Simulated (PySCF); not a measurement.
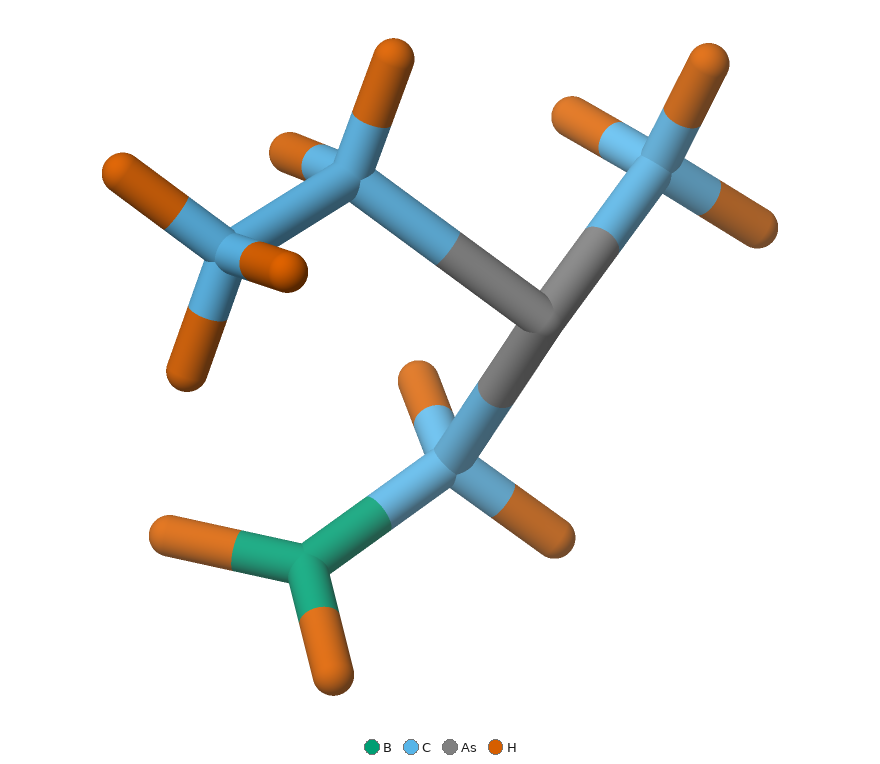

The geometry was computed by an optimisation with GFN2-xTB. No frequency run is at hand to confirm it as a minimum. Level of theory: CAM-B3LYP/def2-SVPD, gas phase (PySCF 2.14.0). Excitations: vertical, linear response.

Give the mean static polarisability at this level.

96.8 bohr³.

What is the dipole moment?

1.48 D.

Estimate the HOMO energy (Kohn–Sham orbital).

−7.99 eV.

Estimate the HOMO–LUMO gap.

7.73 eV.

The geometry is semi-empirical. Around As, B such bond lengths and angles can be off by a tenth of an ångström or more and by several degrees, and values that hang on the shape move with them.

Time and hardware: the TDDFT CAM-B3LYP/def2-SVPD run behind this (18 atoms in its input) needed 2.9 min of wall time on one thread of Intel Xeon at 2.5 GHz, with a peak memory of 1 GiB. The host was shared, so the time is rough.
